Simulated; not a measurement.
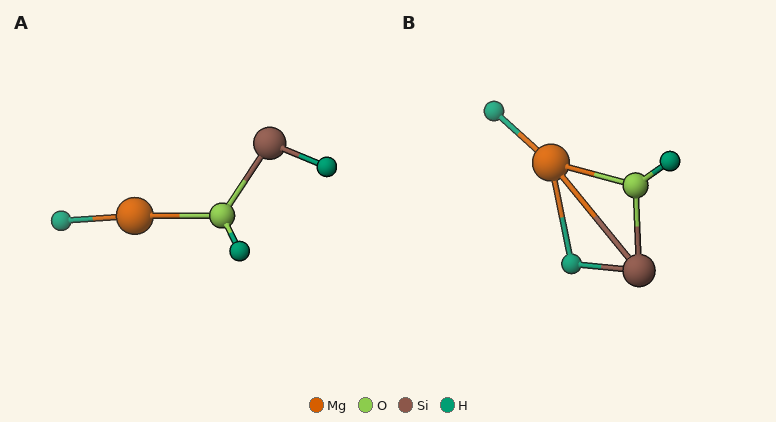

2 stationary structures of one formula. Charge +1, singlet. Geometries: PBE0-D4/def2-TZVP. Electronic energies: PBE-D4/def2-TZVPP, without zero-point energy. No frequency run is at hand to confirm each as a minimum.

### Which structure is the most stable?

B is lowest (Cs); A lies 0.240 eV above it (Cs).

Give E(B) − E(A) in eV at these levels too: PBE0-D4/def2-TZVP; B3LYP-D4/def2-TZVPP; PBE-D4/def2-TZVPP; PBE0-D4/def2-TZVPP; r2SCAN-D4/def2-TZVPP; RHF-CCSD(T) (frozen core)/def2-TZVPP; ωB97M-V/def2-TZVPP.

```csv
level,E(B) − E(A) (eV)
PBE0-D4/def2-TZVP,−0.219
B3LYP-D4/def2-TZVPP,−0.211
PBE-D4/def2-TZVPP,−0.240
PBE0-D4/def2-TZVPP,−0.222
r2SCAN-D4/def2-TZVPP,−0.245
RHF-CCSD(T) (frozen core)/def2-TZVPP,−0.193
ωB97M-V/def2-TZVPP,−0.226
```

Cost: 14 timed runs behind this (inputs of 6 atoms) needed 2.2 to 31 s of wall time each (median 5 s), on 2 threads of Arm Neoverse N1. The hosts were shared, so the times are rough. The program was a development build.
